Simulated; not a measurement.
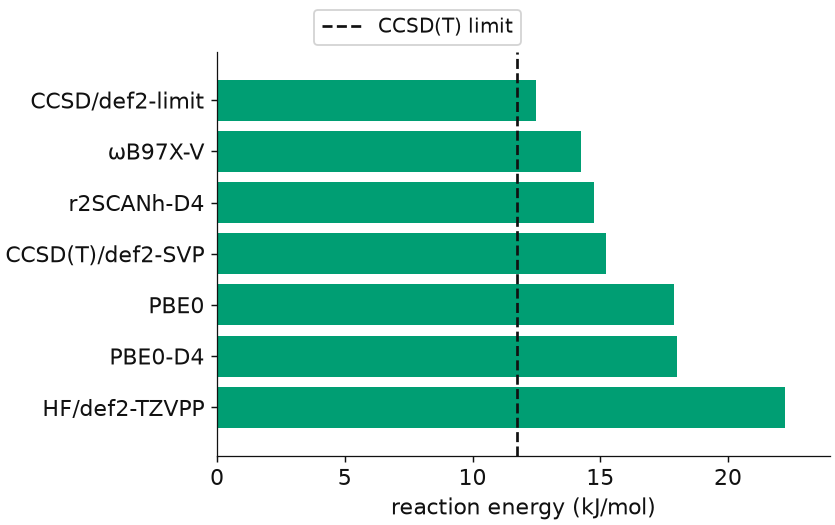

Electronic reaction energy of CH₆AlNS ([AlH2][NH]CS) + CH₅BFN (CB(N)F) → CH₆AlBFN (CB(F)[NH][AlH2]) + CH₅NS (NCS) (SMILES in brackets) at several levels (functionals in def2-TZVPP unless a basis is named), isolated molecules at PBE0-D4 triple-zeta geometries, minima by their frequencies, no zero-point or thermal terms. The line is frozen-core CCSD(T) at the basis limit (MP2 extrapolated from triple and quadruple zeta, plus CCSD(T) less MP2 in a smaller set). No dispersion term is added to PBE0. The distance of CCSD(T)/def2-SVP to the limit includes basis error.

What do zero-point energy and temperature add?

Answer. Zero-point change −0.4 kJ/mol; at 298.15 K and 1 bar the CCSD(T) limit plus thermal terms gives an enthalpy of reaction of 11.0 and a free energy of 14.1 kJ/mol (harmonic PBE0-D4 modes, ideal gas).

Give the values.

Answer.
| level | kJ/mol | less CCSD(T) limit |
| --- | --- | --- |
| CCSD/def2-limit | 12.5 | 0.8 |
| ωB97X-V | 14.2 | 2.5 |
| r2SCANh-D4 | 14.8 | 3.0 |
| CCSD(T)/def2-SVP | 15.2 | 3.5 |
| PBE0 | 17.9 | 6.2 |
| PBE0-D4 | 18.0 | 6.3 |
| HF/def2-TZVPP | 22.2 | 10.5 |
| CCSD(T) limit | 11.7 | 0.0 |

Note: one conformer of each flexible molecule.
